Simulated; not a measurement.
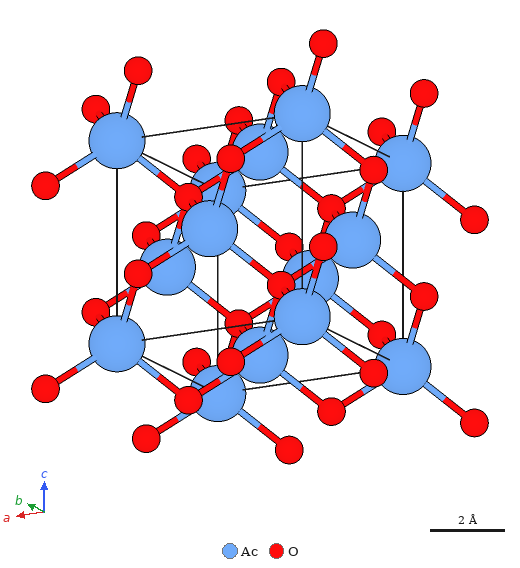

Reference structure: crystalline AcO (built on the zincblende type). Style: ball-and-stick. Shown: the conventional cell (4 times the calculation's cell), from a free direction. Lengths and directions refer to the drawn axes.

The calculation used DFT LDA, scalar-relativistic, plane waves, PAW. Set-up: plane-wave cutoff 600 eV; k-point mesh 10 × 10 × 10; occupations gaussian; smearing width 0.05 eV; no spin polarisation.

Now this is done to it. The cell is strained by −1.0 % along c and none across it (volume −1.0 %), the atoms keeping their fractional coordinates. No relaxation follows.

What is the effect?

Answer. The energy changes by less than 1 meV per atom. Pressure: 0.0 GPa before, 0.8 GPa after. The principal stresses (compression positive) are 1.0 GPa along c and 0.7 GPa across it. All forces vanish by symmetry. Some distances before and after: Ac–O 2.494 → 2.486 Å. The space group (tolerance 0.01 Å) goes from F-43m (No. 216) to I-4m2 (No. 119).

Timing: of two timed runs behind this (LDA single point; inputs of 2 atoms), the shorter took 5.1 s of wall time and the longer 9.6 s, on 4 threads (processor not recorded). The program was a development build.
